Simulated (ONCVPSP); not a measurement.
**Ce: pseudopotential generation**

- system: cerium (Ce, Z = 58), core [Kr] 4d10, reference valence 4f1 5s2 5p6 5d1 6s2, valence charge 12.
- method: ONCV potential, LDA (Perdew-Wang 92), scalar-relativistic, made with ONCVPSP 4.0.1

## Input
```
# ATOM AND REFERENCE CONFIGURATION
# atsym  z   nc   nv     iexc    psfile
  Ce 58.00    9    5  -001012      upf
#
#   n    l    f
    1    0    2.00
    2    0    2.00
    2    1    6.00
    3    0    2.00
    3    1    6.00
    3    2   10.00
    4    0    2.00
    4    1    6.00
    4    2   10.00
    4    3    1.00
    5    0    2.00
    5    1    6.00
    5    2    1.00
    6    0    2.00
#
# PSEUDOPOTENTIAL AND OPTIMIZATION
# lmax
    3
#
#   l,   rc,      ep,       ncon, nbas, qcut
    0    2.60    0.00    5    8    5.90
    1    1.80    0.00    5   10    4.10
    2    2.65    0.00    4    8    3.70
    3    1.40    0.00    4    8   12.30
#
# LOCAL POTENTIAL
# lloc, lpopt,  rc(5),   dvloc0
    4    5    0.95    0.00
#
# VANDERBILT-KLEINMAN-BYLANDER PROJECTORs
# l, nproj, debl
    0    2    0.80
    1    2    1.90
    2    2    3.30
    3    2    1.10
#
# MODEL CORE CHARGE
# icmod, fcfact, rcfact
    0    0.00    0.00
#
# LOG DERIVATIVE ANALYSIS
# epsh1, epsh2, depsh
   -3.00    5.00    0.02
#
# OUTPUT GRID
# rlmax, drl
    6.00    0.01
#
# TEST CONFIGURATIONS
# ncnf
    4
# nvcnf
#   n    l    f
    5
    4    3    1.00
    5    0    2.00
    5    1    6.00
    5    2    1.00
    6    0    1.00
#
    5
    4    3    1.00
    5    0    2.00
    5    1    6.00
    5    2    1.00
    6    0    0.00
#
    5
    4    3    1.00
    5    0    2.00
    5    1    6.00
    5    2    0.00
    6    0    0.00
#
    5
    4    3    1.00
    5    0    2.00
    5    1    6.00
    5    2    2.00
    6    0    1.00
#
```

Hardware: 1 CPU thread, shared host.

Run as:
```bash
oncvpsp.x < Ce.dat > Ce.out
```

## The program's output (extracts)
```
ONCVPSP  (Optimized Norm-Conservinng Vanderbilt PSeudopotential)
scalar-relativistic version 4.0.1

#   n    l    f        energy (Ha)
    1    0    2.00    -1.4784209E+03
    2    0    2.00    -2.3675652E+02
    2    1    6.00    -2.1214436E+02
    3    0    2.00    -5.0964368E+01
    3    1    6.00    -4.3136207E+01
    3    2   10.00    -3.1987033E+01
    4    0    2.00    -1.0297971E+01
    4    1    6.00    -7.7403921E+00
    4    2   10.00    -4.0585227E+00
    4    3    1.00    -2.0629461E-01
    5    0    2.00    -1.4967710E+00
    5    1    6.00    -8.5635994E-01
    5    2    1.00    -1.1686075E-01
    6    0    2.00    -1.4262584E-01

Reference configufation results
  iterations    27
  all-electron total energy (Ha)   -8.85388671D+03

Begin loop to  construct optimized pseudo wave functions
and semi-local pseudopoentials for all angular momenta

Calculating optimized projector #   1

 for l=   0

    Fraction of norm inside rc  0.970659
    Optimizing pswf for qcut=   5.90 a_B^-1,  ecut=  17.39 Ha
    Residual kinetic energy error=  3.01D-07 Ha

    Energy error per electron        Cutoff
         Ha          eV             Ha
         0.01000     0.27211        8.50
         0.00100     0.02721       11.23
         0.00010     0.00272       13.36
         0.00001     0.00027       15.19

Calculating optimized projector #   2

 for l=   0

    Fraction of norm inside rc  0.094240
    Optimizing pswf for qcut=   5.90 a_B^-1,  ecut=  17.39 Ha
    Residual kinetic energy error=  1.83D-07 Ha

    Energy error per electron        Cutoff
         Ha          eV             Ha
         0.01000     0.27211        6.44
         0.00100     0.02721        9.99
         0.00010     0.00272       12.61
         0.00001     0.00027       14.62

   Wellstate for l =  1  n =  7
     eigenvalue =   1.0436
     asymptotic potential =   1.5436
     half-point radius =  4.9520

Calculating optimized projector #   1

 for l=   1

    Fraction of norm inside rc  0.573417
    Optimizing pswf for qcut=   4.11 a_B^-1,  ecut=   8.45 Ha
    Residual kinetic energy error=  9.91D-03 Ha

    Energy error per electron        Cutoff
         Ha          eV             Ha
         0.01000     0.27211        8.45
         0.00100     0.02721       59.01
         0.00010     0.00272       99.78
         0.00001     0.00027      110.53

Calculating optimized projector #   2

 for l=   1

    Fraction of norm inside rc  0.075825
    Optimizing pswf for qcut=   4.11 a_B^-1,  ecut=   8.45 Ha
    Residual kinetic energy error=  6.06D-03 Ha

    Energy error per electron        Cutoff
         Ha          eV             Ha
         0.01000     0.27211        5.57
         0.00100     0.02721       18.93
         0.00010     0.00272       72.89
         0.00001     0.00027      127.54

   Wellstate for l =  2  n =  8
     eigenvalue =   3.1831
     asymptotic potential =   3.6831
     half-point radius =  4.5842

Calculating optimized projector #   1

 for l=   2

    Fraction of norm inside rc  0.490079
    Optimizing pswf for qcut=   3.70 a_B^-1,  ecut=   6.84 Ha
    Residual kinetic energy error=  2.22D-04 Ha

    Energy error per electron        Cutoff
         Ha          eV             Ha
         0.01000     0.27211        4.31
         0.00100     0.02721        5.87
         0.00010     0.00272        7.90
         0.00001     0.00027       28.41

Calculating optimized projector #   2

 for l=   2

    Fraction of norm inside rc  0.189898
    Optimizing pswf for qcut=   3.70 a_B^-1,  ecut=   6.84 Ha
    Residual kinetic energy error=  1.03D-02 Ha

    Energy error per electron        Cutoff
         Ha          eV             Ha
         0.01000     0.27211        6.87
         0.00100     0.02721        8.53
         0.00010     0.00272       24.09
         0.00001     0.00027       40.48

   Wellstate for l =  3  n =  5
     eigenvalue =   0.8937
     asymptotic potential =   1.3937
     half-point radius =  3.5528

Calculating optimized projector #   1

 for l=   3

    Fraction of norm inside rc  0.762856
    Optimizing pswf for qcut=  12.30 a_B^-1,  ecut=  75.64 Ha
    Residual kinetic energy error=  7.67D-06 Ha

    Energy error per electron        Cutoff
         Ha          eV             Ha
         0.01000     0.27211       54.93
         0.00100     0.02721       62.92
         0.00010     0.00272       69.05
         0.00001     0.00027       76.19

Calculating optimized projector #   2

 for l=   3

    Fraction of norm inside rc  0.101460
    Optimizing pswf for qcut=  12.30 a_B^-1,  ecut=  75.64 Ha
    Residual kinetic energy error=  8.35D-06 Ha

    Energy error per electron        Cutoff
         Ha          eV             Ha
         0.01000     0.27211       51.80
         0.00100     0.02721       61.68
         0.00010     0.00272       68.94
         0.00001     0.00027       75.95

Construct Vanderbilt / Kleinmman-Bylander projectors

B matrix Hermiticity error, ll=   0
   1   2    9.5013E-05

  Orthonormal projector coefficients  1.3561E+01  8.8314E-01

B matrix Hermiticity error, ll=   1
   1   2   -1.6891E-04

  Orthonormal projector coefficients  1.2696E+01  2.3660E+00

B matrix Hermiticity error, ll=   2
   1   2    1.2510E-04

  Orthonormal projector coefficients  8.0368E+00  8.3306E-01

B matrix Hermiticity error, ll=   3
   1   2    1.8728E-04

  Orthonormal projector coefficients -8.7136E+00 -3.5395E+00

Pseudoatom total energy  -38.646604

Diagnostic tests using Vanderbilt-Kleinman-Bylander pseudopotentials
  1 or more projectors used as specified by nproj input data

   l    rcore       rmatch      e in        delta e   norm test  slope test

   0   2.6138540   2.6932163  -1.4967710   0.0000008   1.0001090   1.0001012
   0   2.6138540   2.6932163  -0.1426258   0.0000008   1.0000178   1.0000141

   1   1.8038754   1.8586449  -0.8563599  -0.0000091   1.0000134   1.0000245
   1   1.8038754   1.8586449   1.0436400   0.0000055   1.0002117   1.0002117

   2   2.6611863   2.7419856  -0.1168608   0.0000002   1.0000147   1.0000170
   2   2.6611863   2.7419856   3.1831393   0.0000250   1.0001682   1.0001682

   3   1.4031088   1.4457102  -0.2062946   0.0000064   1.0001897   1.0001668
   3   1.4031088   1.4457102   0.8937054   0.0000020   1.0003779   1.0003779

 Testing for bound ghosts
   n   l    E NL Schr. Eq   E Basis Diag.   E Cutoff

       0                      -11.577197     38.80  WARNING - GHOST(-)
   1   0       -1.496770       -1.496747     38.80
   2   0       -0.142625       -0.130748     38.80

   2   1       -0.856369       -0.855974    153.48

   3   2       -0.116861       -0.114560     48.56

   4   3       -0.206288       -0.203097    197.44

 Testing for highly-localized positive-energy ghosts
       l    <radius>/rc     E Basis Diag.   E Cutoff

       1        0.251561       -0.320429    153.48  WARNING - GHOST(+)

       2        0.670610        5.360636     48.56  WARNING - GHOST(+)

Test configuration 0

   n   l     f        eae           eps        diff
   1   0  2.0000-1478.42092965
   2   0  2.0000 -236.75651738
   2   1  6.0000 -212.14435641
   3   0  2.0000  -50.96436768
   3   1  6.0000  -43.13620686
   3   2 10.0000  -31.98703324
   4   0  2.0000  -10.29797145
   4   1  6.0000   -7.74039210
   4   2 10.0000   -4.05852269
   4   3  1.0000   -0.20629461   -0.20628818    6.44D-06
   5   0  2.0000   -1.49677099   -1.49677021    7.85D-07
   5   1  6.0000   -0.85635994   -0.85636908   -9.13D-06
   5   2  1.0000   -0.11686075   -0.11686058    1.75D-07
   6   0  2.0000   -0.14262584   -0.14262507    7.67D-07

    Total energies and differences
      AE_ref= -8.85388671D+03  AE_tst= -8.85388671D+03  dif=  0.00D+00
      PS_ref= -3.86466040D+01  PS_tst= -3.86466040D+01  dif= -5.68D-14
      PSP excitation error=  5.68D-14

Test configuration 1

   n   l     f        eae           eps        diff
   1   0  2.0000-1478.64279825
   2   0  2.0000 -236.97752618
   2   1  6.0000 -212.36541211
   3   0  2.0000  -51.18521955
   3   1  6.0000  -43.35706113
   3   2 10.0000  -32.20786842
   4   0  2.0000  -10.51867157
   4   1  6.0000   -7.96107063
   4   2 10.0000   -4.27912661
   4   3  1.0000   -0.42611585   -0.42664914   -5.33D-04
   5   0  2.0000   -1.71645617   -1.71664221   -1.86D-04
   5   1  6.0000   -1.07510481   -1.07518694   -8.21D-05
   5   2  1.0000   -0.32152603   -0.32149915    2.69D-05
   6   0  1.0000   -0.32146457   -0.32147567   -1.11D-05

    Total energies and differences
      AE_ref= -8.85388671D+03  AE_tst= -8.85365647D+03  dif=  2.30D-01
      PS_ref= -3.86466040D+01  PS_tst= -3.84163164D+01  dif=  2.30D-01
      PSP excitation error= -4.66D-05

Test configuration 2

   n   l     f        eae           eps        diff
   1   0  2.0000-1478.90121945
   2   0  2.0000 -237.23467297
   2   1  6.0000 -212.62262673
   3   0  2.0000  -51.44197493
   3   1  6.0000  -43.61382067
   3   2 10.0000  -32.46462571
   4   0  2.0000  -10.77499307
   4   1  6.0000   -8.21733889
   4   2 10.0000   -4.53524333
   4   3  1.0000   -0.68057894   -0.68189470   -1.32D-03
   5   0  2.0000   -1.97023903   -1.97072386   -4.85D-04
   5   1  6.0000   -1.32661440   -1.32681916   -2.05D-04
   5   2  1.0000   -0.55224299   -0.55217510    6.79D-05

    Total energies and differences
      AE_ref= -8.85388671D+03  AE_tst= -8.85323969D+03  dif=  6.47D-01
      PS_ref= -3.86466040D+01  PS_tst= -3.79994451D+01  dif=  6.47D-01
      PSP excitation error= -1.45D-04

Test configuration 3

   n   l     f        eae           eps        diff
   1   0  2.0000-1479.29555033
   2   0  2.0000 -237.63236446
   2   1  6.0000 -213.02016263
   3   0  2.0000  -51.83651072
   3   1  6.0000  -44.00837824
   3   2 10.0000  -32.85984469
   4   0  2.0000  -11.16667117
   4   1  6.0000   -8.60882629
   4   2 10.0000   -4.92643554
   4   3  1.0000   -1.06519900   -1.06339551    1.80D-03
   5   0  2.0000   -2.34853490   -2.34798029    5.55D-04
   5   1  6.0000   -1.69402310   -1.69355656    4.67D-04

    Total energies and differences
      AE_ref= -8.85388671D+03  AE_tst= -8.85252917D+03  dif=  1.36D+00
      PS_ref= -3.86466040D+01  PS_tst= -3.72890289D+01  dif=  1.36D+00
      PSP excitation error= -4.01D-05

Test configuration 4

   n   l     f        eae           eps        diff
   1   0  2.0000-1478.36406411
   2   0  2.0000 -236.69677475
   2   1  6.0000 -212.08476545
   3   0  2.0000  -50.90564873
   3   1  6.0000  -43.07748147
   3   2 10.0000  -31.92800566
   4   0  2.0000  -10.23947472
   4   1  6.0000   -7.68182737
   4   2 10.0000   -3.99973219
   4   3  1.0000   -0.14897892   -0.15082108   -1.84D-03
   5   0  2.0000   -1.43964107   -1.44035823   -7.17D-04
   5   1  6.0000   -0.80298949   -0.80331046   -3.21D-04
   5   2  2.0000   -0.08262101   -0.08257584    4.52D-05
   6   0  1.0000   -0.12394431   -0.12397687   -3.26D-05

    Total energies and differences
      AE_ref= -8.85388671D+03  AE_tst= -8.85385281D+03  dif=  3.39D-02
      PS_ref= -3.86466040D+01  PS_tst= -3.86125964D+01  dif=  3.40D-02
      PSP excitation error= -1.07D-04
```

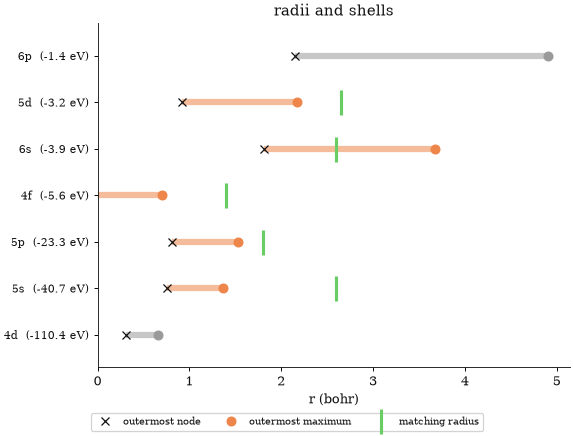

Fig. 1: Outer shells of the all-electron reference atom: each bar runs from the outermost node (or the nucleus) to the outermost maximum of u(r); the tick is the radius chosen for the pseudo-wave. Shells without a tick have no pseudo-wave of their own. Levels, nodes and maxima are from ld1.x, scalar-relativistic.

- Radii against the shells: 5s: 2.60 bohr, outside the maximum; 5p: 1.80 bohr, outside the maximum; 4f: 1.40 bohr, outside the maximum; 6s: 2.60 bohr, between node and maximum; 5d: 2.65 bohr, outside the maximum.

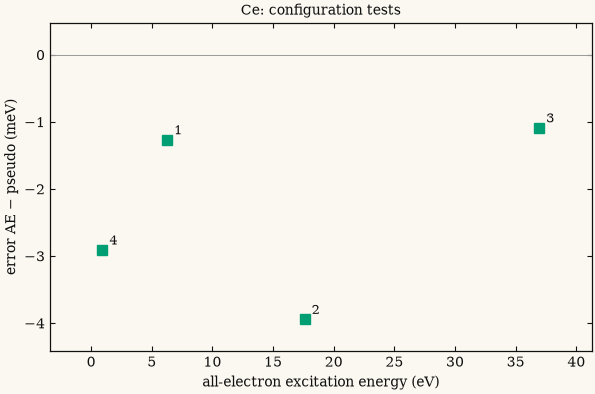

Fig. 2: Errors, all-electron minus pseudo, of the energies of valence configurations relative to the unpolarised reference 4f1 5s2 5p6 5d1 6s2. Points: 1 = 4f1 5s2 5p6 5d1 6s1; 2 = 4f1 5s2 5p6 5d1 6s0; 3 = 4f1 5s2 5p6 5d0 6s0; 4 = 4f1 5s2 5p6 5d2 6s1.

- Worst configuration: 4f1 5s2 5p6 5d1 6s0 (charge +2): the error is -3.9 meV on an all-electron energy of +17.61 eV relative to the reference, or 0.022 %.
- Errors in meV: 4f1 5s2 5p6 5d1 6s1: -1.3; 4f1 5s2 5p6 5d1 6s0: -3.9; 4f1 5s2 5p6 5d0 6s0: -1.1; 4f1 5s2 5p6 5d2 6s1: -2.9. The potential isn't sound: its ghost test gives GHOST(-) flagged for s at -315.0 eV; GHOST(+) flagged for p at -8.7 eV, d at 145.9 eV.

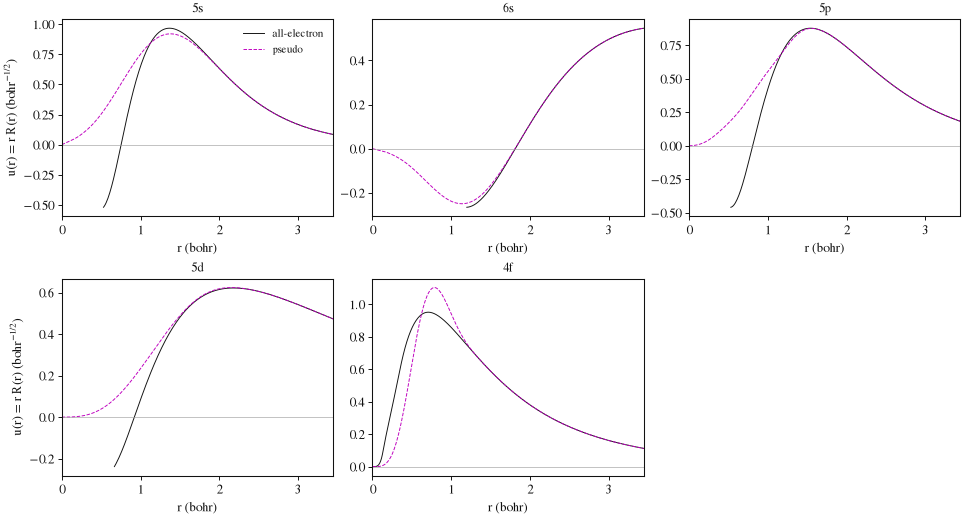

Fig. 3: Partial waves u(r) = r R(r), all-electron (solid) and pseudo (dashed). The innermost oscillations of some all-electron curves aren't drawn. Reference configuration 4f1 5s2 5p6 5d1 6s2.

- Matching radii: 5s at 2.60 bohr; 6s at 2.60 bohr; 5p at 1.80 bohr; 5d at 2.65 bohr; 4f at 1.40 bohr. The curves merge smoothly, so the plot gives these only roughly.
- Nodes of the pseudo-waves: 5s has no node; 6s has a node at about 1.8 bohr; 5p has no node; 5d has no node; 4f has no node. A node in 6s is expected, since a lower shell of the same l is also in the valence and the two must stay orthogonal.
- Cutoffs needed: 63 Ha (loose) and 100 Ha (tight), as the cutoffs at which the residual kinetic energy of the hardest occupied pseudo-wave falls to 1 and 0.1 mHa per electron.

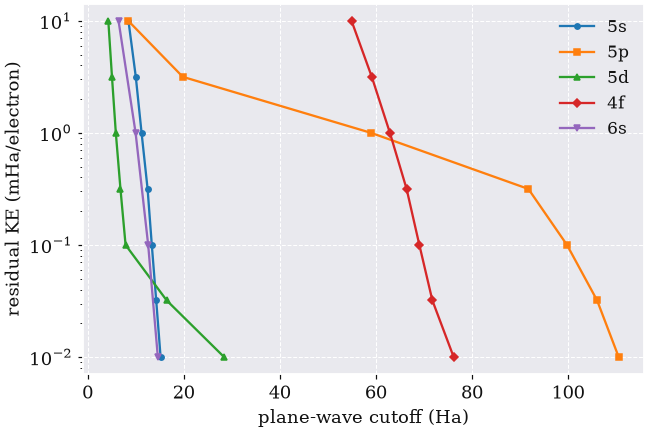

Fig. 4: Residual kinetic energy of the pseudo-waves (the first of each channel, and further valence shells) beyond the plane-wave cutoff, as the generator prints it.

- Cutoffs for 1 mHa per electron: 4f: 63 Ha; 5p: 59 Ha; 5s: 11 Ha; 6s: 10.0 Ha; 5d: 5.9 Ha.
- Cutoffs for the occupied states: 63 Ha for 1 mHa and 100 Ha for 0.1 mHa per electron. The first is set by 4f.

## Key numbers

- outcome: generated, with a ghost state
- cutoffs needed: 63 Ha and 100 Ha (the cutoffs at which the residual kinetic energy of the hardest occupied pseudo-wave falls to 1 and 0.1 mHa per electron)
- ghost test: GHOST(-) flagged for s at -315.0 eV; GHOST(+) flagged for p at -8.7 eV, d at 145.9 eV
- largest excitation error: -3.9 meV (all-electron minus pseudo) for 4f1 5s2 5p6 5d1 6s0, out of 4 test configurations
- range over which the phases arctan(r R′/R) at the test radius agree within 0.05 rad (a looser test near the poles than one of phase shifts): s: up to about 3.7 Ha; p: up to about -0.3 Ha; d: over the whole range computed; f: over the whole range computed
- wall time: 6.9 s

## Remarks

The potential has a bound ghost state, so it can't be used as it stands.
